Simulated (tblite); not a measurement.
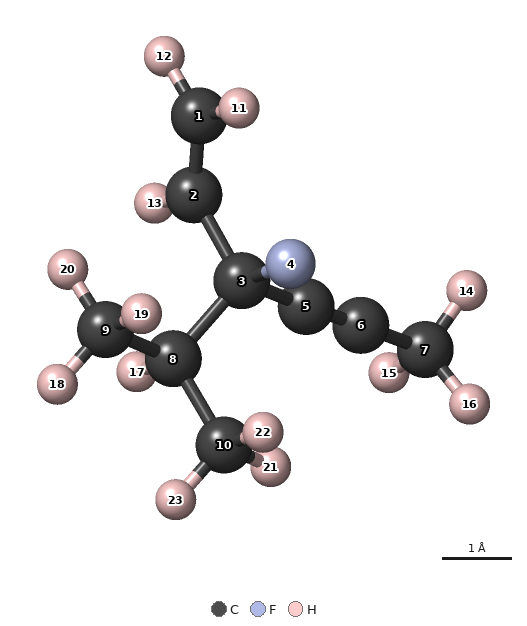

Figure 1. The structure as given in the input (ball-and-stick view, seen at a tilt; atoms are numbered from 1 in the order of the input).

## C$_{9}$H$_{13}$F: frequency calculation

C$_{9}$H$_{13}$F, computed with GFN2-xTB harmonic vibrations, gas phase (tblite 0.8.0).

It belongs to a series of runs on one base structure; here: H on C replaced by iPr.

## Input file
```
{"job": {"kind": "ir", "xc": "GFN2-xTB", "basis": "xTB"}, "charge": 0, "multiplicity": 1}
C      1.165596     2.639552    -0.609598
C      0.674838     1.448665    -0.892069
C      0.174272     0.464660     0.134729
F      0.285270     1.020196     1.410487
C      1.018943    -0.722815     0.073214
C      1.746569    -1.675092     0.040065
C      2.600818    -2.838491    -0.016586
C     -1.311752     0.100454    -0.102890
C     -2.173252     1.360333    -0.060873
C     -1.781494    -0.913227     0.937786
H      1.228491     2.994985     0.404916
H      1.520809     3.301546    -1.380553
H      0.615078     1.079623    -1.906814
H      3.645960    -2.534585     0.029370
H      2.428586    -3.379127    -0.946714
H      2.385534    -3.498924     0.822775
H     -1.373523    -0.351785    -1.099300
H     -3.217059     1.105878    -0.228745
H     -2.084923     1.839069     0.911857
H     -1.860347     2.069395    -0.824637
H     -1.183955    -1.820652     0.883394
H     -1.684678    -0.494297     1.936823
H     -2.824532    -1.168378     0.766379
```

The first line tells a small driver script what to run in tblite; the rest is the geometry in Å.

Machine: 1 CPU thread, shared host.

Launched with:
```bash
OMP_NUM_THREADS=1 python <driver script> task.json out
```

## What the program printed
```
mode    cm-1     km/mol
  1     -25.6      0.01
  2      56.6      0.43
  3      61.8      0.19
  4      86.9      0.64
  5     108.3      1.20
  6     195.6      0.18
  7     207.8      1.29
  8     221.1      0.23
  9     249.9      0.94
 10     259.4      0.34
 11     274.0      3.91
 12     280.3      1.88
 13     334.7      0.07
 14     355.6      0.10
 15     418.8      0.71
 16     452.9      2.51
 17     499.3      6.32
 18     571.0      4.90
 19     635.1      3.15
 20     697.3      5.04
 21     893.2      1.80
 22     920.3     18.15
 23     931.3     73.96
 24     952.2      8.03
 25     966.1     29.93
 26     990.9      9.97
 27    1017.0     33.84
 28    1019.0     15.32
 29    1022.3      6.85
 30    1033.2      4.41
 31    1081.6      5.85
 32    1150.0     12.47
 33    1163.3      9.79
 34    1187.8      3.80
 35    1229.9      0.35
 36    1275.9      3.20
 37    1308.4      3.68
 38    1314.2      1.89
 39    1387.4      2.37
 40    1404.0      0.40
 41    1405.8      4.19
 42    1420.6      3.15
 43    1450.6      6.46
 44    1452.8      6.61
 45    1489.8      0.33
 46    1493.4      1.72
 47    1499.8      2.80
 48    1504.1      6.09
 49    1709.7      4.50
 50    2404.0     33.67
 51    2930.4     41.58
 52    3007.1     19.95
 53    3007.9     19.72
 54    3014.4     25.51
 55    3030.4     22.21
 56    3034.6     14.96
 57    3036.9     32.88
 58    3038.4     58.40
 59    3042.4     21.80
 60    3045.0     32.40
 61    3067.4     32.56
 62    3107.9     17.51
 63    3137.0     33.26
```

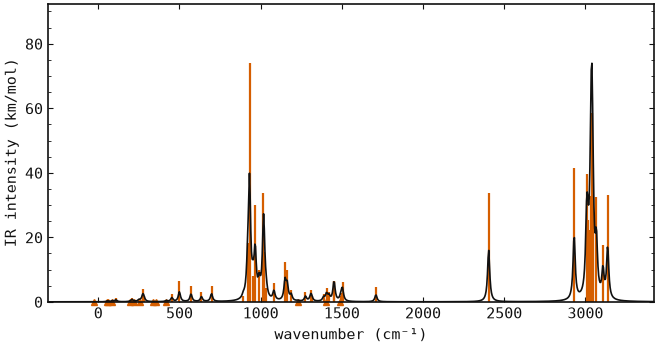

Figure 2. Harmonic infrared spectrum, unscaled: sticks (degenerate modes added up, dark ones marked on the axis) with a Lorentzian envelope of 16 cm⁻¹ full width, scaled to the tallest stick; imaginary modes are drawn at negative wavenumbers. 63 modes from 26i to 3137 cm⁻¹, 1 imaginary beyond 8i (26i cm⁻¹): not a clean minimum; so soft a mode can be a shallow saddle, an incomplete relaxation or noise of the force constants. The strongest line is at 931 cm⁻¹ (74 km/mol).

## Key numbers

| quantity | value |
| --- | --- |
| outcome | converged |
| total energy | −831.2198 eV |
| zero-point energy | 119.4330 kcal/mol |
| wall time | 1 s |
| peak memory | 0.18 GiB |

Hardware: one thread of Arm Neoverse V1. The machine was shared with other jobs.
